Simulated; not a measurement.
## Electronic structure of AlH7NP in real space

```xyz
10

Al   -0.3590   -0.3680   -0.6209
N     0.5859    1.4312   -0.2821
H     0.6083   -0.9474   -1.7562
H    -1.8048    0.1834   -1.0286
H     1.5449    1.2846    0.0176
P    -0.1352   -1.2874    1.5508
H     0.1145    1.9544    0.4492
H     0.6032    2.0069   -1.1181
H     0.3298   -2.5567    1.1189
H    -1.4874   -1.7010    1.6697
```

The product side of a reaction path; geometry: PBE0-D4/def2-TZVP.

Level of theory: RKS PBE0-D4/def2-TZVPP.

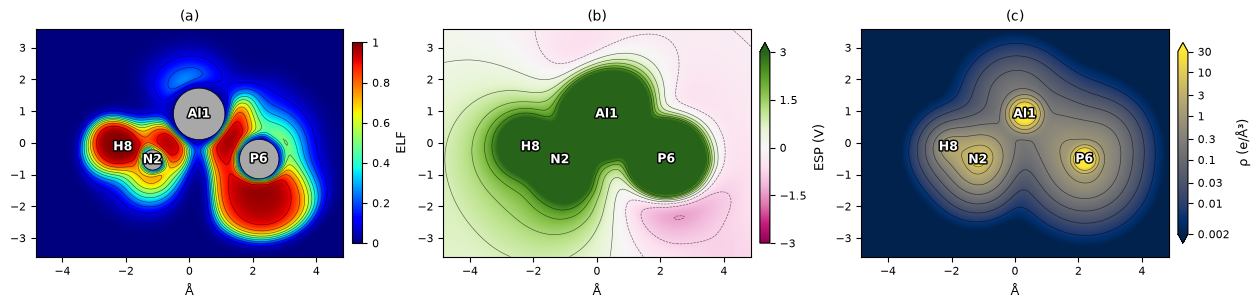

Figure 1. (a) electron localisation function; (b) electrostatic potential; (c) electron density on the plane of atoms Al1, N2 and H8. Grey discs cover the atomic cores in the ELF map.

### Describe what can be read from this map.

- The section cuts through Al, N, P and H sites.
- Al–N (2.06 Å): ρ at the midpoint is about 0.48 e/Å³; the ELF peaks at about 0.95 in the valence shell of N, 0.7 Å from its nucleus, and is about 0.75 at the midpoint.
- Al–P (2.37 Å): ρ is about 0.55 e/Å³ halfway; the ELF peaks at about 0.95 between the atoms; a shared electron pair.
- N–H (1.02 Å): the density is about 2.9 e/Å³ at the midpoint; the ELF climbs to about 1 towards the hydrogen, as it does in any bond to H; an ordinary covalent bond to hydrogen.
- The ELF also peaks beside P6, away from the bonds: lone-pair regions.
- In this plane, outside the dense part of the molecule, the potential is most negative (−1.4 V) near P6.

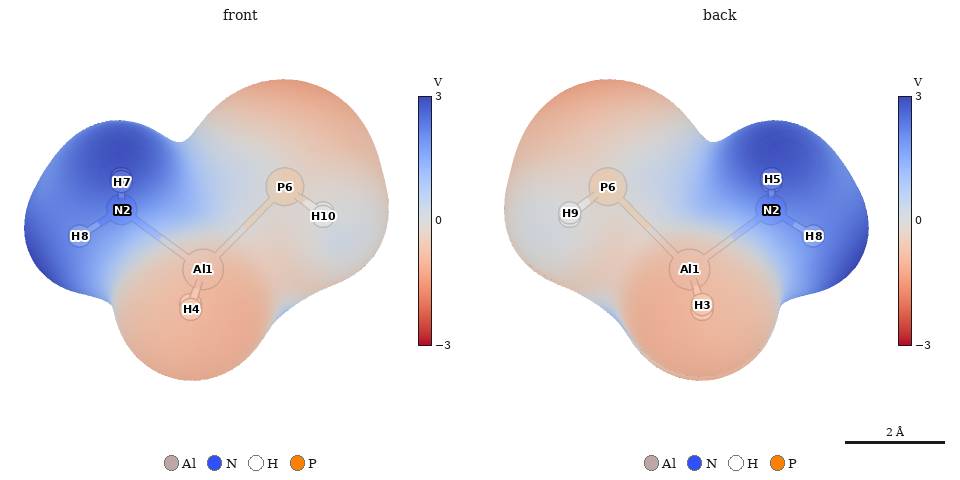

Figure 2. The molecular electrostatic potential painted on the density surface at 0.002 e/bohr³, seen from the front and from behind; the colour scale runs from red (negative) to blue (positive).

### Which sites attract a positive test charge, and which a negative one?

A positive charge is drawn to the negative regions and a negative charge to the positive ones. The most negative region (about −1.2 V) lies over P6, the most positive (about +2.9 V) over H5, H7 and H8.

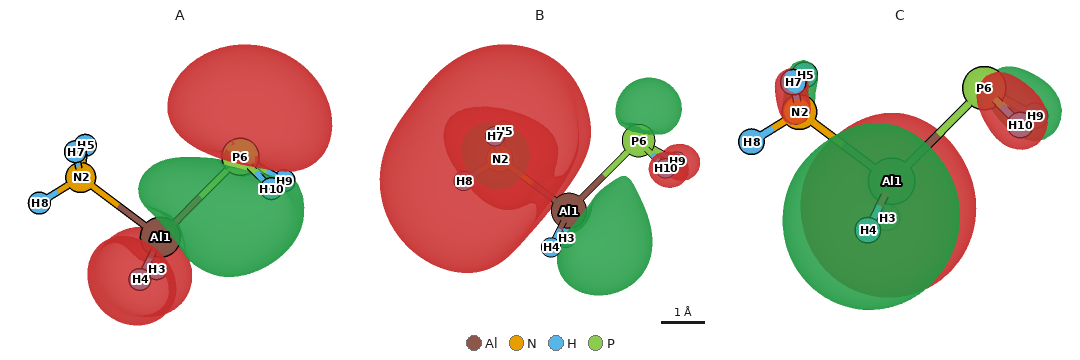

Figure 3. Three frontier orbitals at ±0.06 Å⁻³ᐟ² (green and red are the two phases), in no order.

### Which picture is the HOMO−1, the HOMO and the LUMO?

C is the HOMO−1 (−7.65 eV). It lies mainly on Al1 (about 35 %), H3 (about 30 %) and H4 (about 30 %). A is the HOMO (−6.31 eV). By Hirshfeld shares it lies mainly on P6 (about 70 %) and Al1 (about 15 %); largely a lone pair of P6. B is the LUMO (−0.37 eV). By Hirshfeld shares it lies mainly on Al1 (about 20 %), H8 (about 20 %), H5 (about 15 %), H7 (about 15 %), N2 (about 15 %) and P6 (about 5 %).

### What is the HOMO–LUMO gap?

5.94 eV between the orbital energies.

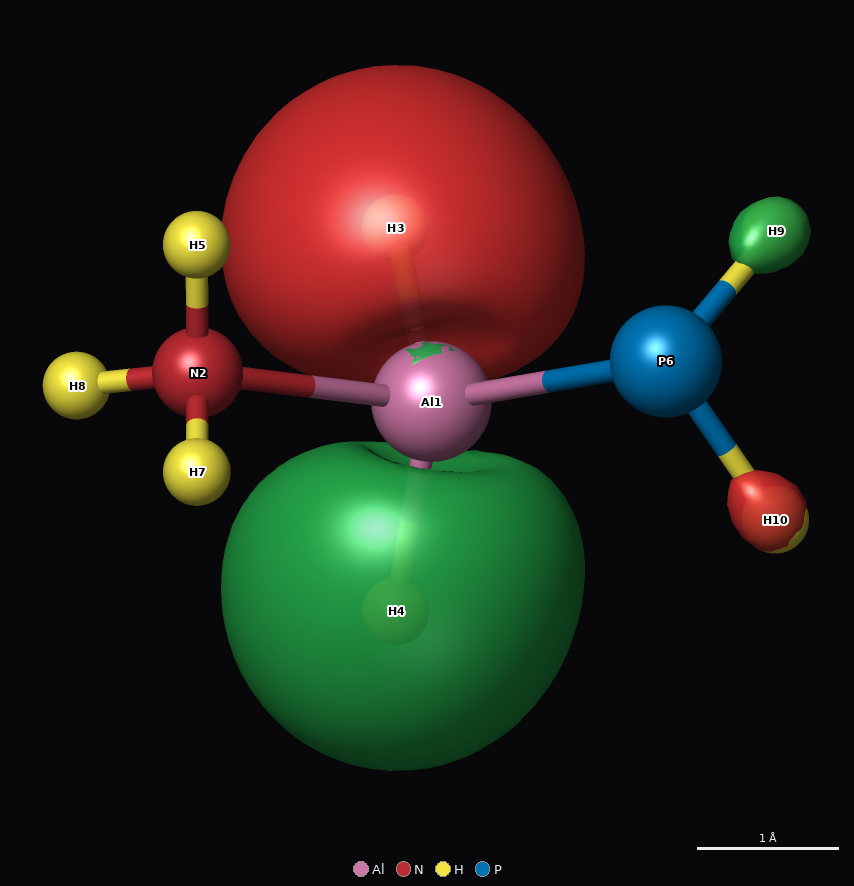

Figure 4. The HOMO−1 at ±0.1 Å⁻³ᐟ² (green and red are the two phases), seen from one side.

### What is the character of this orbital?

Its weight (Hirshfeld) is mainly on Al1 (about 35 %), H3 (about 30 %) and H4 (about 30 %). Its energy is −7.65 eV.

The PBE0-D4/def2-TZVPP run behind this (10 atoms in its input) took 2.6 s of wall time on 2 threads (processor not recorded). Command: `dft run in.yaml --threads 2 --pin off --events-out ev --progress --plain --max-ram 4352MiB`. The program was a development build.
